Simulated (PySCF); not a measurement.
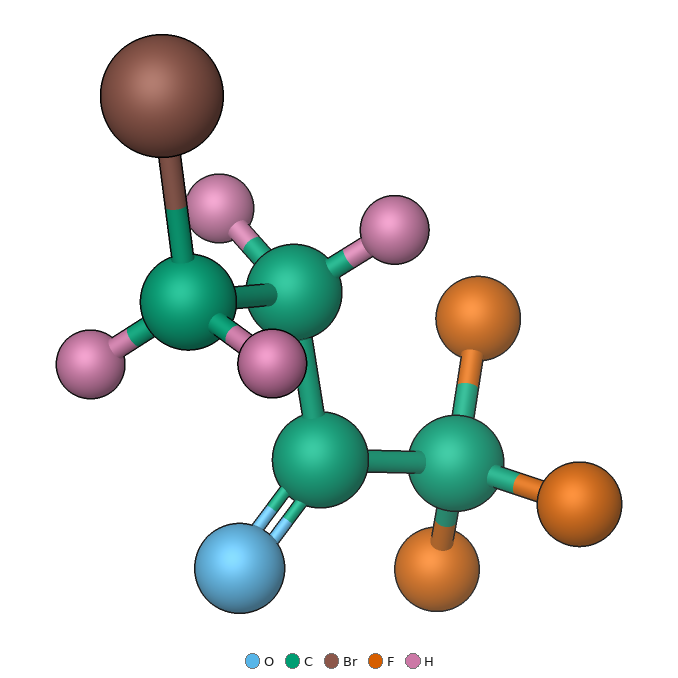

Geometry: a frame of a GFN2-xTB molecular-dynamics simulation, not a minimum. Level of theory: PBE0/pcSseg-1, gas phase (PySCF 2.14.0).

Computed properties:

The species is C4H4BrF3O (`O=C(CCBr)C(F)(F)F`).
- dipole moment: 0.89 D
- HOMO energy (Kohn–Sham orbital): −8.15 eV
- LUMO energy (Kohn–Sham orbital): −2.31 eV
- HOMO–LUMO gap: 5.85 eV

Run time: the PBE0/pcSseg-1 NMR shielding run behind this (13 atoms in its input) took 62 s of wall time on one thread (processor not recorded).
